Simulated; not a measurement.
# Molecular dynamics, with input and output: BNH$_{2}$ClF (part 4 of 4)

The same run, continued: BNH$_{2}$ClF; RKS BHLYP/6-31G*. It belongs to a series of runs on one base structure; here: dynamics from the start.

Geometry of the input (Å):
```
B  -0.0162  0.0111  0.0805
N  -0.0161  -0.0014  1.4644
H  -0.8489  -0.0819  2.0117
H  0.8331  0.0706  1.9904
F  1.1116  0.1194  -0.5978
Cl -1.5311  -0.1179  -0.8291
```

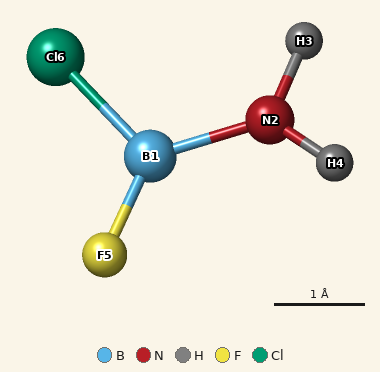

**Figure 1.** The geometry at step 139 of the log (ball-and-stick view, seen at a tilt; atoms are numbered from 1 in the order of the input).

Trajectory as extended XYZ, continued
```
6
Properties=species:S:1:pos:R:3:forces:R:3 step=109 time_fs=109.0 energy=-17439.69855 temperature=175.7
B    -0.0279   -0.0179    0.0608    1.3193   0.5257  -0.1830
N     0.0017    0.0126    1.4466    1.0091   0.0731  -1.0079
H    -0.7858   -0.1728    1.9855   -1.1379  -0.1429   1.0281
H     0.8719    0.1469    1.9356   -0.3027  -0.1357  -0.0674
F     1.1747    0.1268   -0.5559   -1.5941  -0.2282   0.0784
Cl   -1.5714   -0.1181   -0.8362    0.7063  -0.0920   0.1519
6
Properties=species:S:1:pos:R:3:forces:R:3 step=111 time_fs=111.0 energy=-17439.69288 temperature=171.2
B    -0.0200   -0.0165    0.0511    0.8637   0.4692   0.5333
N    -0.0039    0.0133    1.4494   -0.2367  -0.3204   0.6817
H    -0.8295   -0.1713    2.0377    1.1261   0.3451  -0.7491
H     0.8870    0.1248    1.9529   -1.1245  -0.2042  -0.5502
F     1.1754    0.1272   -0.5592   -1.3541  -0.2142  -0.0132
Cl   -1.5711   -0.1184   -0.8346    0.7255  -0.0755   0.0975
6
Properties=species:S:1:pos:R:3:forces:R:3 step=114 time_fs=114.0 energy=-17439.71933 temperature=219.1
B    -0.0031   -0.0114    0.0407   -0.2109   0.3212   1.4571
N    -0.0143    0.0127    1.4564   -0.9459  -0.3488  -0.8117
H    -0.8185   -0.1458    2.0615    0.5650   0.1826  -0.7479
H     0.8443    0.0792    1.9474    0.4961   0.0349   0.2666
F     1.1716    0.1270   -0.5642   -0.7175  -0.1542  -0.2294
Cl   -1.5692   -0.1191   -0.8321    0.8131  -0.0357   0.0653
6
Properties=species:S:1:pos:R:3:forces:R:3 step=116 time_fs=116.0 energy=-17439.67357 temperature=142.0
B     0.0078   -0.0065    0.0398   -0.9247   0.2098   1.7221
N    -0.0240    0.0111    1.4591    1.2171   0.0759  -2.8037
H    -0.7796   -0.1185    2.0410   -1.9016  -0.2636   0.8945
H     0.8258    0.0485    1.9494    1.0081   0.0902   0.4737
F     1.1670    0.1265   -0.5681   -0.2653  -0.1095  -0.3545
Cl   -1.5668   -0.1196   -0.8302    0.8663  -0.0029   0.0678
6
Properties=species:S:1:pos:R:3:forces:R:3 step=119 time_fs=119.0 energy=-17439.72531 temperature=235.6
B     0.0177    0.0023    0.0495   -1.4765   0.0656   1.1204
N    -0.0322    0.0089    1.4511    0.9884  -0.1735   0.4273
H    -0.8361   -0.0923    2.0581    0.2671   0.0445  -0.7240
H     0.8481    0.0082    1.9742   -0.7760   0.0837  -0.4999
F     1.1592    0.1253   -0.5753    0.1403  -0.0674  -0.4057
Cl   -1.5614   -0.1204   -0.8274    0.8567   0.0470   0.0819
6
Properties=species:S:1:pos:R:3:forces:R:3 step=121 time_fs=121.0 energy=-17439.70036 temperature=198.5
B     0.0180    0.0085    0.0614   -1.3643   0.0098   0.2202
N    -0.0336    0.0070    1.4451   -0.3856  -0.2714   1.7695
H    -0.8842   -0.0759    2.0521    1.5597   0.1319  -1.4648
H     0.8387   -0.0148    1.9738   -0.6918   0.1181  -0.3532
F     1.1542    0.1244   -0.5812    0.0909  -0.0665  -0.2664
Cl   -1.5567   -0.1208   -0.8253    0.7911   0.0782   0.0947
6
Properties=species:S:1:pos:R:3:forces:R:3 step=124 time_fs=124.0 energy=-17439.74715 temperature=283.9
B     0.0099    0.0180    0.0797   -0.6063  -0.0327  -1.1450
N    -0.0376    0.0030    1.4436    0.4403   0.0428  -0.5013
H    -0.8667   -0.0444    1.9568   -1.0416  -0.1236   0.6591
H     0.7936   -0.0415    1.9606    0.9177   0.0773   0.7689
F     1.1469    0.1226   -0.5908   -0.3130  -0.0830   0.1220
Cl   -1.5479   -0.1213   -0.8220    0.6030   0.1191   0.0963
6
Properties=species:S:1:pos:R:3:forces:R:3 step=126 time_fs=126.0 energy=-17439.72119 temperature=239.5
B     0.0013    0.0242    0.0876    0.0475  -0.0721  -1.7893
N    -0.0394    0.0003    1.4424    1.5605   0.0553  -0.2605
H    -0.8819   -0.0271    1.9070   -1.6680  -0.1555   1.2735
H     0.7944   -0.0552    1.9797    0.2146   0.1124   0.4081
F     1.1413    0.1213   -0.5971   -0.5520  -0.0791   0.3211
Cl   -1.5412   -0.1215   -0.8197    0.3974   0.1389   0.0471
6
Properties=species:S:1:pos:R:3:forces:R:3 step=129 time_fs=129.0 energy=-17439.68780 temperature=181.0
B    -0.0107    0.0329    0.0874    0.7423  -0.1712  -1.7074
N    -0.0366   -0.0036    1.4418   -1.1874  -0.0308   2.2519
H    -0.9759   -0.0114    1.8997    1.9511  -0.1073  -0.3826
H     0.7970   -0.0665    2.0281   -0.8980   0.1929  -0.3986
F     1.1308    0.1189   -0.6054   -0.5986  -0.0328   0.3679
Cl   -1.5304   -0.1215   -0.8162   -0.0094   0.1491  -0.1312
6
Properties=species:S:1:pos:R:3:forces:R:3 step=131 time_fs=131.0 energy=-17439.73230 temperature=259.8
B    -0.0158    0.0381    0.0796    0.9355  -0.2611  -0.7848
N    -0.0376   -0.0063    1.4480   -1.5447   0.0886   0.8938
H    -0.9688   -0.0062    1.8871    1.3837  -0.1249  -0.1045
H     0.7623   -0.0654    2.0464   -0.0648   0.1383   0.0140
F     1.1222    0.1173   -0.6099   -0.4126   0.0165   0.2612
Cl   -1.5231   -0.1213   -0.8139   -0.2971   0.1426  -0.2797
6
Properties=species:S:1:pos:R:3:forces:R:3 step=134 time_fs=134.0 energy=-17439.68429 temperature=178.6
B    -0.0172    0.0439    0.0640    0.7528  -0.3966   0.9169
N    -0.0448   -0.0098    1.4594    1.2418   0.1895  -2.0048
H    -0.9027   -0.0071    1.8792   -2.2619  -0.1069   1.3670
H     0.7181   -0.0545    2.0811    0.7942   0.0954   0.2551
F     1.1080    0.1149   -0.6159    0.1636   0.1004  -0.0417
Cl   -1.5128   -0.1207   -0.8112   -0.6905   0.1182  -0.4925
6
Properties=species:S:1:pos:R:3:forces:R:3 step=136 time_fs=136.0 energy=-17439.72406 temperature=240.8
B    -0.0147    0.0462    0.0567    0.3288  -0.4569   1.6728
N    -0.0472   -0.0115    1.4616   -0.0709   0.1626  -0.1267
H    -0.9353   -0.0130    1.9257    0.0240  -0.0898  -0.0305
H     0.7221   -0.0425    2.1153   -0.0532   0.1337  -0.6373
F     1.0988    0.1135   -0.6200    0.6591   0.1524  -0.2740
Cl   -1.5068   -0.1201   -0.8100   -0.8878   0.0980  -0.6044
6
Properties=species:S:1:pos:R:3:forces:R:3 step=139 time_fs=139.0 energy=-17439.65751 temperature=124.8
B    -0.0093    0.0464    0.0573   -0.3118  -0.4928   2.0048
N    -0.0523   -0.0133    1.4653   -1.3252   0.1563   0.9543
H    -0.9644   -0.0277    1.9807    1.6241  -0.0341  -1.1785
H     0.7222   -0.0153    2.1188   -0.1307   0.0979  -0.7351
F     1.0877    0.1121   -0.6272    1.1545   0.2005  -0.3983
Cl   -1.4997   -0.1191   -0.8095   -1.0109   0.0721  -0.6472
6
Properties=species:S:1:pos:R:3:forces:R:3 step=141 time_fs=141.0 energy=-17439.71966 temperature=234.2
B    -0.0068    0.0444    0.0665   -0.4910  -0.4793   1.6432
N    -0.0597   -0.0139    1.4707    0.2701   0.2039  -0.9727
H    -0.9146   -0.0396    1.9676   -0.6334  -0.0679   0.0572
H     0.7156    0.0079    2.0858    0.7163   0.0824   0.0740
F     1.0831    0.1116   -0.6329    1.1255   0.2039  -0.2122
Cl   -1.4963   -0.1183   -0.8100   -0.9874   0.0571  -0.5895
6
Properties=species:S:1:pos:R:3:forces:R:3 step=144 time_fs=144.0 energy=-17439.73779 temperature=270.6
B    -0.0061    0.0382    0.0901   -0.3750  -0.3867   0.0936
N    -0.0674   -0.0137    1.4731    1.6328   0.2602  -0.6773
H    -0.9076   -0.0637    1.9673   -1.1053  -0.0857   0.5746
H     0.7528    0.0485    2.0416    0.0736   0.0127   0.0864
F     1.0802    0.1117   -0.6421    0.6502   0.1702   0.3641
Cl   -1.4932   -0.1170   -0.8120   -0.8762   0.0293  -0.4415
6
Properties=species:S:1:pos:R:3:forces:R:3 step=146 time_fs=146.0 energy=-17439.68981 temperature=187.4
B    -0.0074    0.0323    0.1071   -0.1757  -0.2905  -1.2400
N    -0.0670   -0.0127    1.4718   -0.0964   0.1255   1.7482
H    -0.9617   -0.0838    1.9963    1.6102   0.1323  -0.8212
H     0.7878    0.0767    2.0183   -0.8018  -0.1025  -0.1299
F     1.0800    0.1121   -0.6475    0.2538   0.1304   0.7759
Cl   -1.4923   -0.1161   -0.8139   -0.7901   0.0049  -0.3330
6
Properties=species:S:1:pos:R:3:forces:R:3 step=149 time_fs=149.0 energy=-17439.68823 temperature=177.1
B    -0.0104    0.0216    0.1235    0.0824  -0.1482  -2.3237
N    -0.0668   -0.0106    1.4782    0.2968   0.0972   0.8209
H    -0.9350   -0.1043    1.9866    0.6253   0.1001  -0.0900
H     0.7888    0.1118    1.9803   -0.1417  -0.0726   0.5535
F     1.0806    0.1133   -0.6525   -0.1958   0.0632   1.2221
Cl   -1.4926   -0.1147   -0.8174   -0.6670  -0.0398  -0.1829
6
Properties=species:S:1:pos:R:3:forces:R:3 step=151 time_fs=151.0 energy=-17439.63298 temperature=85.8
B    -0.0121    0.0137    0.1247    0.1714  -0.0531  -2.1325
N    -0.0658   -0.0088    1.4859    2.3551   0.3099  -1.4737
H    -0.8799   -0.1131    1.9707   -2.1379  -0.2226   1.5262
H     0.7767    0.1314    1.9762    0.5344   0.0160   0.8974
F     1.0806    0.1143   -0.6528   -0.3069   0.0254   1.3048
Cl   -1.4937   -0.1138   -0.8201   -0.6161  -0.0755  -0.1222
6
Properties=species:S:1:pos:R:3:forces:R:3 step=154 time_fs=154.0 energy=-17439.73069 temperature=262.6
B    -0.0136    0.0016    0.1130    0.1567   0.1023  -0.9838
N    -0.0542   -0.0048    1.4918    0.0419  -0.0028   0.6585
H    -0.9126   -0.1377    2.0319    0.9275   0.2111  -0.5832
H     0.7866    0.1601    2.0255   -0.3761  -0.1697  -0.0093
F     1.0795    0.1158   -0.6485   -0.1355  -0.0069   1.0358
Cl   -1.4966   -0.1127   -0.8243   -0.6145  -0.1340  -0.1181
6
Properties=species:S:1:pos:R:3:forces:R:3 step=156 time_fs=156.0 energy=-17439.68984 temperature=195.0
B    -0.0138   -0.0061    0.1001    0.0580   0.2030   0.1241
N    -0.0447   -0.0019    1.4965   -0.7234  -0.1487   1.1257
H    -0.9185   -0.1481    2.0638    1.7523   0.3627  -1.3293
H     0.7831    0.1728    2.0648   -0.5966  -0.2365  -0.4992
F     1.0784    0.1169   -0.6429    0.1250  -0.0133   0.7083
Cl   -1.4994   -0.1121   -0.8273   -0.6153  -0.1673  -0.1296
6
Properties=species:S:1:pos:R:3:forces:R:3 step=159 time_fs=159.0 energy=-17439.69383 temperature=197.7
B    -0.0140   -0.0162    0.0829   -0.1076   0.3431   1.6176
N    -0.0331    0.0019    1.5072    1.1297   0.0807  -2.2989
H    -0.8325   -0.1429    2.0339   -1.6884  -0.2322   0.6480
H     0.7480    0.1774    2.0928    0.6955   0.0222  -0.0823
F     1.0773    0.1184   -0.6319    0.5226  -0.0125   0.2191
Cl   -1.5048   -0.1116   -0.8320   -0.5518  -0.2013  -0.1034
6
Properties=species:S:1:pos:R:3:forces:R:3 step=161 time_fs=161.0 energy=-17439.67648 temperature=166.3
B    -0.0145   -0.0215    0.0778   -0.1555   0.4224   2.0030
N    -0.0227    0.0044    1.5084    0.8144  -0.0030  -2.5679
H    -0.8256   -0.1453    2.0269   -1.7341  -0.2462   0.6985
H     0.7477    0.1794    2.1032    0.8529   0.0562  -0.0582
F     1.0778    0.1193   -0.6239    0.6830  -0.0157  -0.0268
Cl   -1.5092   -0.1115   -0.8353   -0.4606  -0.2137  -0.0487
6
Properties=species:S:1:pos:R:3:forces:R:3 step=164 time_fs=164.0 energy=-17439.67372 temperature=168.3
B    -0.0162   -0.0267    0.0831   -0.0588   0.5089   1.4823
N    -0.0054    0.0079    1.4998   -1.7011  -0.4480   0.4884
H    -0.8933   -0.1577    2.0407    1.8015   0.4144  -1.1401
H     0.7934    0.1832    2.1059   -0.4203  -0.2145  -0.7670
F     1.0812    0.1207   -0.6120    0.6245  -0.0460  -0.1619
Cl   -1.5167   -0.1118   -0.8404   -0.2457  -0.2148   0.0983
6
Properties=species:S:1:pos:R:3:forces:R:3 step=166 time_fs=166.0 energy=-17439.74384 temperature=295.1
B    -0.0176   -0.0278    0.0935    0.1069   0.5456   0.6236
N     0.0014    0.0088    1.4943   -1.1456  -0.3505   0.1186
H    -0.8737   -0.1502    2.0063    1.0621   0.2753  -0.4060
H     0.8128    0.1774    2.0761   -0.3624  -0.1838  -0.4948
F     1.0851    0.1215   -0.6044    0.3916  -0.0843  -0.0830
Cl   -1.5221   -0.1123   -0.8437   -0.0524  -0.2024   0.2415
```

Cost: the BHLYP/6-31G* dynamics run behind this (6 atoms in its input) took 4.6 min (wall time) on one thread of Intel Xeon Platinum 8488C (Sapphire Rapids), with a peak memory of 0.14 GiB. The command was `dft run input.yaml --threads 1 --pin off --max-ram 2048MiB --backend cpu --events-out ev --progress --plain --runs-dir out`. The host was shared, so the time is rough. The program was a development build.
